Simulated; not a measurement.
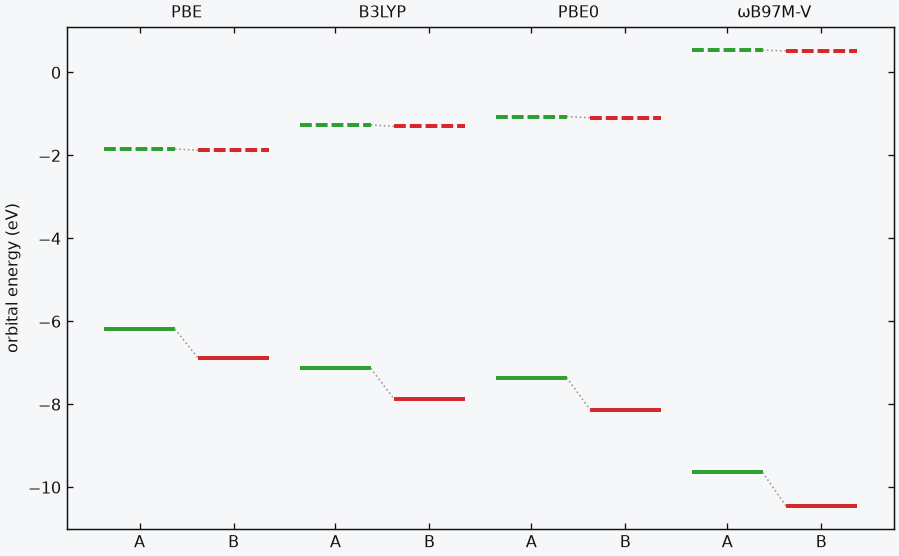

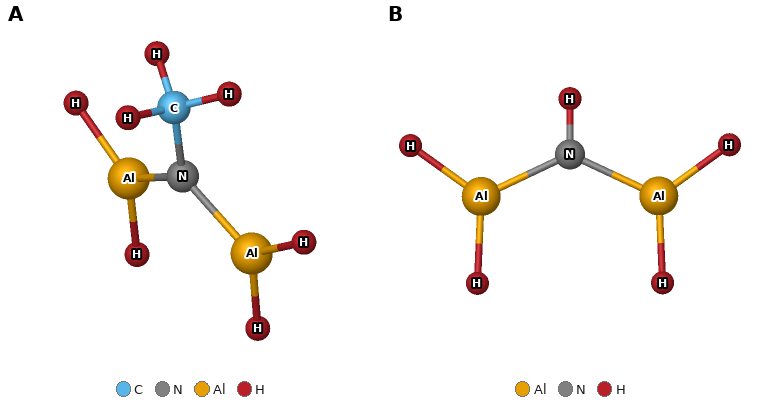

One change: A, CH₇Al₂N (SMILES C[N]([AlH2])[AlH2]), becomes B, Al₂NH₅ (SMILES [AlH2][NH][AlH2]). CH₃ on N is replaced by H. HOMO (solid) and LUMO (dashed) computed in def2-TZVPP at PBE0-D4/def2-TZVP geometries, both minima by their frequencies, gas phase. Empty levels above zero depend strongly on the basis.

Question: What does the change do to HOMO and LUMO?

Answer: PBE: the HOMO falls by 0.71 eV, the LUMO falls by 0.03 eV, and the separation goes from 4.34 to 5.02 eV. B3LYP: the HOMO falls by 0.74 eV, the LUMO falls by 0.03 eV, and the separation goes from 5.87 to 6.58 eV. PBE0: the HOMO falls by 0.78 eV, the LUMO falls by 0.03 eV, and the separation goes from 6.29 to 7.04 eV. ωB97M-V: the HOMO falls by 0.81 eV, the LUMO falls by 0.02 eV, and the separation goes from 10.18 to 10.97 eV.

Question: Do the functionals agree on the effect?

Answer: They agree on the direction for both levels; the HOMO shift lies between −0.81 and −0.71 eV and the LUMO shift between −0.03 and −0.02 eV, while the separations themselves differ by up to 6.0 eV between functionals.
